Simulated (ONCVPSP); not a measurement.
# W: generating and testing an ONCV potential

Task: generate the file, and judge it by its errors in other configurations, its logarithmic derivatives, its ghosts and its cutoff.

The numbers are computed with ONCVPSP 4.0.1.1 (patched build) (LDA (Perdew-Wang 92), scalar-relativistic, spin-unpolarised reference atom).

## 1. The atom and the settings

The settings as typed:

```
element                 : tungsten (W, Z = 74)
type                    : optimised norm-conserving Vanderbilt (ONCV)
frozen core             : [Kr] 4d10
valence charge          : 28
reference configuration : 4f14 5s2 5p6 5d4 6s2
partial waves           : 5s+6s: rc 1.65 bohr, ncon 5, nbas 8, qcut 5.7 1/bohr, 2 projectors; 5p: rc 1.30 bohr, ncon 4, nbas 8, qcut 5.6 1/bohr, 2 projectors, debl 0.7 Ha; 5d: rc 2.35 bohr, ncon 4, nbas 9, qcut 7.9 1/bohr, 3 projectors, debl 1.6 Ha; 4f: rc 0.90 bohr, ncon 5, nbas 10, qcut 16 1/bohr, 2 projectors, debl 1.2 Ha
local potential         : polynomial inside 0.80 bohr (lpopt 5, dvloc0 -1 Ha)
core correction         : not asked for
```

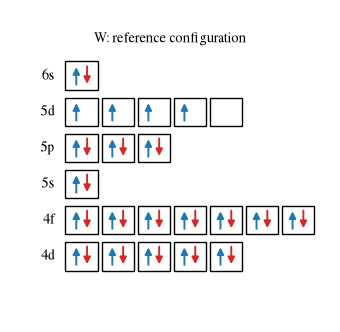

The outer shells as boxes. The arrows follow Hund's rule for the drawing; the calculation itself is spin-unpolarised.

The nodes and maxima of the atom's own shells, from an earlier all-electron run, set the scale for the radii.

All-electron outer shells of the reference configuration (LDA (PZ), scalar-relativistic, ld1.x):

| shell | level (eV) | outermost node (bohr) | outermost maximum (bohr) |
| --- | --- | --- | --- |
| 4d | -238.26 | 0.22 | 0.45 |
| 5s | -79.30 | 0.53 | 0.96 |
| 5p | -43.38 | 0.57 | 1.09 |
| 4f | -33.46 | – | 0.43 |
| 6s | -5.91 | 1.28 | 2.64 |
| 5d | -4.68 | 0.63 | 1.50 |
| 6p | -1.47 | 1.54 | 3.75 |

## 2. Generating the potential

Contents of W.dat:

```
# ATOM AND REFERENCE CONFIGURATION
# atsym  z   nc   nv     iexc    psfile
  W 74.00    9    5  -001012      upf
#
#   n    l    f
    1    0    2.00
    2    0    2.00
    2    1    6.00
    3    0    2.00
    3    1    6.00
    3    2   10.00
    4    0    2.00
    4    1    6.00
    4    2   10.00
    4    3   14.00
    5    0    2.00
    5    1    6.00
    5    2    4.00
    6    0    2.00
#
# PSEUDOPOTENTIAL AND OPTIMIZATION
# lmax
    3
#
#   l,   rc,      ep,       ncon, nbas, qcut
    0    1.65    0.00    5    8    5.70
    1    1.30    0.00    4    8    5.60
    2    2.35    0.00    4    9    7.90
    3    0.90    0.00    5   10   16.00
#
# LOCAL POTENTIAL
# lloc, lpopt,  rc(5),   dvloc0
    4    5    0.80   -1.00
#
# VANDERBILT-KLEINMAN-BYLANDER PROJECTORs
# l, nproj, debl
    0    2    1.60
    1    2    0.70
    2    3    1.60
    3    2    1.20
#
# MODEL CORE CHARGE
# icmod, fcfact, rcfact
    0    0.00    0.00
#
# LOG DERIVATIVE ANALYSIS
# epsh1, epsh2, depsh
   -4.00    5.00    0.02
#
# OUTPUT GRID
# rlmax, drl
    6.00    0.01
#
# TEST CONFIGURATIONS
# ncnf
    4
# nvcnf
#   n    l    f
    5
    4    3   14.00
    5    0    2.00
    5    1    6.00
    5    2    4.00
    6    0    1.00
#
    5
    4    3   14.00
    5    0    2.00
    5    1    6.00
    5    2    4.00
    6    0    0.00
#
    5
    4    3   14.00
    5    0    2.00
    5    1    6.00
    5    2    3.00
    6    0    0.00
#
    5
    4    3   13.00
    5    0    2.00
    5    1    6.00
    5    2    5.00
    6    0    1.00
#
```

Started as:

```bash
oncvpsp.x < W.dat > W.out
```

The output, W.out (without the consistency checks and plot data):

```text
ONCVPSP  (Optimized Norm-Conservinng Vanderbilt PSeudopotential)
scalar-relativistic version 4.0.1.1, modified

#   n    l    f        energy (Ha)
    1    0    2.00    -2.5518624E+03
    2    0    2.00    -4.4048929E+02
    2    1    6.00    -3.8536175E+02
    3    0    2.00    -1.0142897E+02
    3    1    6.00    -8.5106989E+01
    3    2   10.00    -6.6304966E+01
    4    0    2.00    -2.0899572E+01
    4    1    6.00    -1.5543542E+01
    4    2   10.00    -8.7556669E+00
    4    3   14.00    -1.2296833E+00
    5    0    2.00    -2.9141510E+00
    5    1    6.00    -1.5944019E+00
    5    2    4.00    -1.7195933E-01
    6    0    2.00    -2.1693672E-01

Reference configufation results
  iterations    28
  all-electron total energy (Ha)   -1.61330958D+04

Begin loop to  construct optimized pseudo wave functions
and semi-local pseudopoentials for all angular momenta

Calculating optimized projector #   1

 for l=   0

    Fraction of norm inside rc  0.936846
    Optimizing pswf for qcut=   5.71 a_B^-1,  ecut=  16.28 Ha
    Residual kinetic energy error=  4.99D-03 Ha

    Energy error per electron        Cutoff
         Ha          eV             Ha
         0.01000     0.27211       14.45
         0.00100     0.02721       47.70
         0.00010     0.00272       61.30
         0.00001     0.00027       69.32

Calculating optimized projector #   2

 for l=   0

    Fraction of norm inside rc  0.055709
    Optimizing pswf for qcut=   5.71 a_B^-1,  ecut=  16.28 Ha
    Residual kinetic energy error=  1.60D-03 Ha

    Energy error per electron        Cutoff
         Ha          eV             Ha
         0.01000     0.27211       11.39
         0.00100     0.02721       17.58
         0.00010     0.00272       52.08
         0.00001     0.00027       69.07

WARNING wellstate: negative energy specified for n= 6 l=  1
WARNING scattering state with energy  0.25000000
WARNING will be used for the first projector

   Wellstate for l =  1  n =  6
     eigenvalue =   0.2500
     asymptotic potential =   0.7500
     half-point radius =  3.6736

Calculating optimized projector #   1

 for l=   1

    Fraction of norm inside rc  0.593238
    Optimizing pswf for qcut=   5.61 a_B^-1,  ecut=  15.71 Ha
    Residual kinetic energy error=  1.35D-02 Ha

    Energy error per electron        Cutoff
         Ha          eV             Ha
         0.01000     0.27211       17.82
         0.00100     0.02721      104.67
         0.00010     0.00272      125.23
         0.00001     0.00027      167.24

Calculating optimized projector #   2

 for l=   1

    Fraction of norm inside rc  0.072908
    Optimizing pswf for qcut=   5.61 a_B^-1,  ecut=  15.71 Ha
    Residual kinetic energy error=  3.61D-03 Ha

    Energy error per electron        Cutoff
         Ha          eV             Ha
         0.01000     0.27211        7.83
         0.00100     0.02721       23.31
         0.00010     0.00272       95.95
         0.00001     0.00027      160.53

   Wellstate for l =  2  n =  7
     eigenvalue =   1.4280
     asymptotic potential =   1.9280
     half-point radius =  4.8191

   Wellstate for l =  2  n =  8
     eigenvalue =   3.0280
     asymptotic potential =   3.5280
     half-point radius =  4.4564

Calculating optimized projector #   1

 for l=   2

    Fraction of norm inside rc  0.694596
    Optimizing pswf for qcut=   7.89 a_B^-1,  ecut=  31.15 Ha
    Residual kinetic energy error=  1.06D-09 Ha

    Energy error per electron        Cutoff
         Ha          eV             Ha
         0.01000     0.27211       11.13
         0.00100     0.02721       15.23
         0.00010     0.00272       18.80
         0.00001     0.00027       21.94

Calculating optimized projector #   2

 for l=   2

    Fraction of norm inside rc  0.142650
    Optimizing pswf for qcut=   7.89 a_B^-1,  ecut=  31.15 Ha
    Residual kinetic energy error=  8.23D-10 Ha

    Energy error per electron        Cutoff
         Ha          eV             Ha
         0.01000     0.27211       11.19
         0.00100     0.02721       15.29
         0.00010     0.00272       18.88
         0.00001     0.00027       22.04

Calculating optimized projector #   3

 for l=   2

    Fraction of norm inside rc  0.168086
    Optimizing pswf for qcut=   7.89 a_B^-1,  ecut=  31.15 Ha
    Residual kinetic energy error=  2.17D-09 Ha

    Energy error per electron        Cutoff
         Ha          eV             Ha
         0.01000     0.27211       12.81
         0.00100     0.02721       16.51
         0.00010     0.00272       19.99
         0.00001     0.00027       23.10

WARNING wellstate: negative energy specified for n= 5 l=  3
WARNING scattering state with energy  0.25000000
WARNING will be used for the first projector

   Wellstate for l =  3  n =  5
     eigenvalue =   0.2500
     asymptotic potential =   0.7500
     half-point radius = 11.2538

Calculating optimized projector #   1

 for l=   3

    Fraction of norm inside rc  0.853287
    Optimizing pswf for qcut=  16.01 a_B^-1,  ecut= 128.14 Ha
    Residual kinetic energy error=  9.87D-03 Ha

    Energy error per electron        Cutoff
         Ha          eV             Ha
         0.01000     0.27211      128.02
         0.00100     0.02721      461.50
         0.00010     0.00272      533.21
         0.00001     0.00027      615.03

Calculating optimized projector #   2

 for l=   3

    Fraction of norm inside rc  0.000518
    Optimizing pswf for qcut=  16.01 a_B^-1,  ecut= 128.14 Ha
    Residual kinetic energy error=  1.22D-05 Ha

    Energy error per electron        Cutoff
         Ha          eV             Ha
         0.01000     0.27211       41.72
         0.00100     0.02721       84.95
         0.00010     0.00272      110.60
         0.00001     0.00027      130.25

Construct Vanderbilt / Kleinmman-Bylander projectors

B matrix Hermiticity error, ll=   0
   1   2    3.6627E-04

  Orthonormal projector coefficients  2.6689E+01  3.0721E+00

B matrix Hermiticity error, ll=   1
   1   2    2.6909E-04

  Orthonormal projector coefficients  2.1956E+01  5.5230E+00

B matrix Hermiticity error, ll=   2
   1   2   -1.2787E-04
   1   3    2.0847E-04
   2   3    1.0873E-04

  Orthonormal projector coefficients  1.3012E+01  1.3525E+00  5.8987E-02

B matrix Hermiticity error, ll=   3
   1   2    4.5501E-05

  Orthonormal projector coefficients -3.4848E+01 -1.5575E+01

Pseudoatom total energy -361.846903

Diagnostic tests using Vanderbilt-Kleinman-Bylander pseudopotentials
  1 or more projectors used as specified by nproj input data

   l    rcore       rmatch      e in        delta e   norm test  slope test

   0   1.6517728   1.7019242  -2.9141510   0.0000045   1.0002316   1.0002251
   0   1.6517728   1.7019242  -0.2169367   0.0000052   1.0000485   1.0000389

   1   1.3002626   1.3397414  -1.5944019  -0.0000243   1.0001538   1.0001855
   1   1.3002626   1.3397414   0.2500000  -0.0000100   1.0004721   1.0004721

   2   2.3508838   2.4222617  -0.1719593   0.0000024   1.0000668   1.0000829
   2   2.3508838   2.4222617   1.4280407   0.0000205   1.0001916   1.0001916
   2   2.3508838   2.4222617   3.0280407   0.0000437   1.0002713   1.0002713

   3   0.9027225   0.9301311  -1.2296833  -0.0000114   1.0005460   1.0005496
   3   0.9027225   0.9301311   0.2500000  -0.0000295   1.0008269   1.0008269

 Testing for bound ghosts
   n   l    E NL Schr. Eq   E Basis Diag.   E Cutoff

       0                       -9.033408     96.89  WARNING - GHOST(-)
   1   0       -2.914146       -2.914141     96.89
   2   0       -0.216932       -0.158380     96.89

   2   1       -1.594426       -1.593737    178.70

   3   2       -0.171957       -0.171055    100.30

   4   3       -1.229695       -1.228231    750.13

 Testing for highly-localized positive-energy ghosts
       l    <radius>/rc     E Basis Diag.   E Cutoff

       1        0.300504        3.740059    178.70  WARNING - GHOST(+)

Test configuration 0

   n   l     f        eae           eps        diff
   1   0  2.0000-2551.86243203
   2   0  2.0000 -440.48929288
   2   1  6.0000 -385.36174998
   3   0  2.0000 -101.42896722
   3   1  6.0000  -85.10698897
   3   2 10.0000  -66.30496575
   4   0  2.0000  -20.89957174
   4   1  6.0000  -15.54354244
   4   2 10.0000   -8.75566686
   4   3 14.0000   -1.22968332   -1.22969469   -1.14D-05
   5   0  2.0000   -2.91415101   -2.91414647    4.54D-06
   5   1  6.0000   -1.59440194   -1.59442627   -2.43D-05
   5   2  4.0000   -0.17195933   -0.17195695    2.38D-06
   6   0  2.0000   -0.21693672   -0.21693153    5.19D-06

    Total energies and differences
      AE_ref= -1.61330958D+04  AE_tst= -1.61330958D+04  dif=  0.00D+00
      PS_ref= -3.61846903D+02  PS_tst= -3.61846903D+02  dif= -8.98D-12
      PSP excitation error=  8.98D-12

Test configuration 1

   n   l     f        eae           eps        diff
   1   0  2.0000-2552.14244452
   2   0  2.0000 -440.76739100
   2   1  6.0000 -385.63991795
   3   0  2.0000 -101.70726924
   3   1  6.0000  -85.38529202
   3   2 10.0000  -66.58312830
   4   0  2.0000  -21.17796169
   4   1  6.0000  -15.82191042
   4   2 10.0000   -9.03394633
   4   3 14.0000   -1.50789877   -1.50968024   -1.78D-03
   5   0  2.0000   -3.19235190   -3.19270914   -3.57D-04
   5   1  6.0000   -1.87300341   -1.87305964   -5.62D-05
   5   2  4.0000   -0.44082075   -0.44075164    6.91D-05
   6   0  1.0000   -0.45856944   -0.45862306   -5.36D-05

    Total energies and differences
      AE_ref= -1.61330958D+04  AE_tst= -1.61327604D+04  dif=  3.35D-01
      PS_ref= -3.61846903D+02  PS_tst= -3.61511419D+02  dif=  3.35D-01
      PSP excitation error= -1.35D-04

Test configuration 2

   n   l     f        eae           eps        diff
   1   0  2.0000-2552.46365723
   2   0  2.0000 -441.08599442
   2   1  6.0000 -385.95862691
   3   0  2.0000 -102.02578329
   3   1  6.0000  -85.70380993
   3   2 10.0000  -66.90150957
   4   0  2.0000  -21.49653297
   4   1  6.0000  -16.14046013
   4   2 10.0000   -9.35238171
   4   3 14.0000   -1.82609655   -1.83021729   -4.12D-03
   5   0  2.0000   -3.50978930   -3.51063565   -8.46D-04
   5   1  6.0000   -2.18986553   -2.18997868   -1.13D-04
   5   2  4.0000   -0.74222097   -0.74207058    1.50D-04

    Total energies and differences
      AE_ref= -1.61330958D+04  AE_tst= -1.61321718D+04  dif=  9.24D-01
      PS_ref= -3.61846903D+02  PS_tst= -3.60922460D+02  dif=  9.24D-01
      PSP excitation error= -4.27D-04

Test configuration 3

   n   l     f        eae           eps        diff
   1   0  2.0000-2552.94277433
   2   0  2.0000 -441.56686801
   2   1  6.0000 -386.43950989
   3   0  2.0000 -102.50362419
   3   1  6.0000  -86.18166909
   3   2 10.0000  -67.37992227
   4   0  2.0000  -21.97398037
   4   1  6.0000  -16.61801581
   4   2 10.0000   -9.83008685
   4   3 14.0000   -2.30264271   -2.30451818   -1.88D-03
   5   0  2.0000   -3.98028780   -3.98065552   -3.68D-04
   5   1  6.0000   -2.65040566   -2.65047435   -6.87D-05
   5   2  3.0000   -1.15529918   -1.15525764    4.15D-05

    Total energies and differences
      AE_ref= -1.61330958D+04  AE_tst= -1.61312271D+04  dif=  1.87D+00
      PS_ref= -3.61846903D+02  PS_tst= -3.59977774D+02  dif=  1.87D+00
      PSP excitation error= -4.69D-04

Test configuration 4

   n   l     f        eae           eps        diff
   1   0  2.0000-2552.50049716
   2   0  2.0000 -441.15590532
   2   1  6.0000 -386.02388944
   3   0  2.0000 -102.14777490
   3   1  6.0000  -85.82481641
   3   2 10.0000  -67.01763168
   4   0  2.0000  -21.57618252
   4   1  6.0000  -16.20780657
   4   2 10.0000   -9.40466131
   4   3 13.0000   -1.84651841   -1.85185722   -5.34D-03
   5   0  2.0000   -3.34752087   -3.36562570   -1.81D-02
   5   1  6.0000   -1.98916777   -1.99146058   -2.29D-03
   5   2  5.0000   -0.48762546   -0.48540353    2.22D-03
   6   0  1.0000   -0.47041330   -0.47283775   -2.42D-03

    Total energies and differences
      AE_ref= -1.61330958D+04  AE_tst= -1.61315468D+04  dif=  1.55D+00
      PS_ref= -3.61846903D+02  PS_tst= -3.60295258D+02  dif=  1.55D+00
      PSP excitation error= -2.66D-03
```

Run time: 9.7 s. Hardware: 1 thread of Neoverse-N1, shared host.

The projector energies used in the p channel were -1.594, 0.250 Ha; the program set a typed value aside. The projector energies used in the f channel were -1.230, 0.250 Ha; the program set a typed value aside.

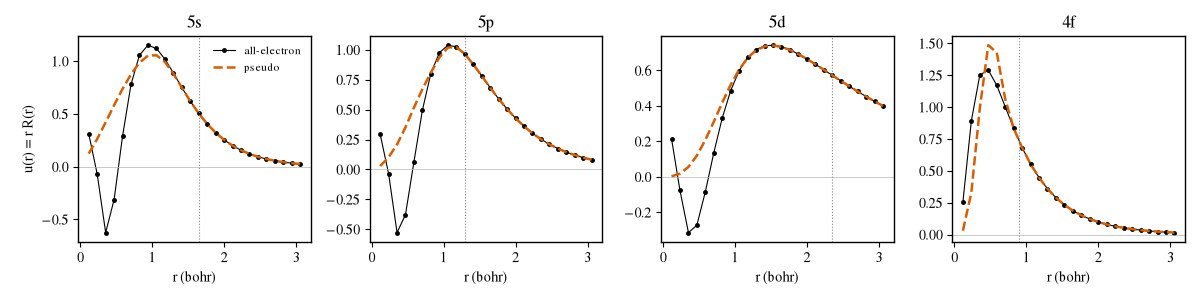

All-electron and pseudo partial waves (5s, 5p, 5d, 4f), with the matching radii dotted. The curves join 26 sampled radii, too few to resolve the innermost nodes.

## 3. Transferability, from the output's test configurations

Energies count from the reference configuration 4f14 5s2 5p6 5d4 6s2; the error is all-electron less pseudo.

| valence configuration | charge | ΔE all-electron (eV) | error AE − PS (meV) |
| --- | --- | --- | --- |
| 4f14 5s2 5p6 5d4 6s1 | +1 | 9.125 | -3.7 |
| 4f14 5s2 5p6 5d4 6s0 | +2 | 25.144 | -12 |
| 4f14 5s2 5p6 5d3 6s0 | +3 | 50.849 | -13 |
| 4f13 5s2 5p6 5d5 6s1 | +1 | 42.150 | -72 |

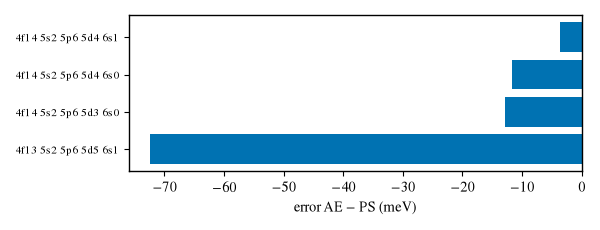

Error of the potential in each test configuration.

## 4. Logarithmic derivatives

Taken from the files of the generation run. The phase is arctan(r·R′/R) of the radial function R, unwrapped, with energies in Ha. A pole is an energy at which the radial function vanishes at the test radius. The pseudo phase is shifted by a multiple of π to meet the all-electron one at the reference energy. Levels narrower than the energy grid can be missing from the poles. The last column is the largest difference on the grid between −0.5 and +0.5 Ha.

| channel | radius (bohr) | reference (Ha) | poles AE | poles PS | window around the reference with phases within 0.05 rad (Ha) | largest difference near zero (rad) |
| --- | --- | --- | --- | --- | --- | --- |
| s | 1.67 | -0.22 | -2.39 | -2.39 | the whole range | 0.000 |
| p | 1.32 | -1.59 | 1.78 | 1.77, 3.79 | below 3.6 | 0.000 |
| d | 2.38 | -0.17 | 0.30, 4.41 | 0.30, 4.41 | the whole range | 0.000 |
| f | 0.91 | -1.23 | 0.33 | 0.33 | the whole range | 0.000 |

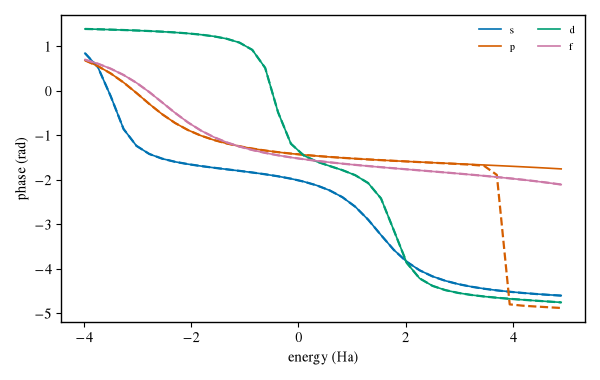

Phases by channel: all-electron solid, pseudo dashed.

## 5. Plane-wave cutoff and ghosts

From the same output: the cutoffs (Ha) at which the residual kinetic energy of the hardest occupied pseudo-wave falls to 1 and 0.1 mHa per electron are 462 Ha and 533 Ha.

The program's own ghost test: GHOST(-) flagged for s at -245.8 eV; GHOST(+) flagged for p at 101.8 eV.

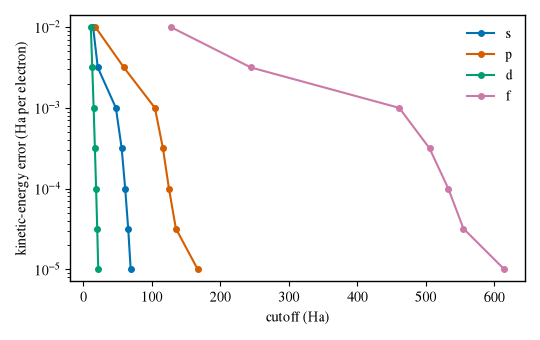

Convergence profile of the first projector's wave in each channel.

## 6. What came out

```
                                                quantity                                     value
  cutoffs for 1 and 0.1 mHa per electron, occupied waves                         462 Ha and 533 Ha
                                            bound ghosts                           s at -245.81 eV
                                          GHOST(+) flags                               p at 102 eV
                            largest test error (AE − PS)         -72 meV, for 4f13 5s2 5p6 5d5 6s1
largest phase difference near zero energy, channels read                                 0.000 rad
                 projector energies reset by the program  p: -1.594, 0.250 Ha; f: -1.230, 0.250 Ha
```

In words: A bound ghost (s) makes it unfit for use: electrons can fall into a state that the atom doesn't have. The worst unpolarised test, 4f13 5s2 5p6 5d5 6s1, is off by 72 meV on 42.2 eV; by total energies transferability rates as fair. By its cutoff, 462 Ha for the looser tolerance, it is very hard. At the looser tolerance the 4f wave is the slowest; 5p needs 105 Ha. Near zero energy the phases of the channels with partial waves agree within 0.001 rad. The program also flags highly localised states, GHOST(+) (p). All of this concerns the isolated atom, not yet a solid.
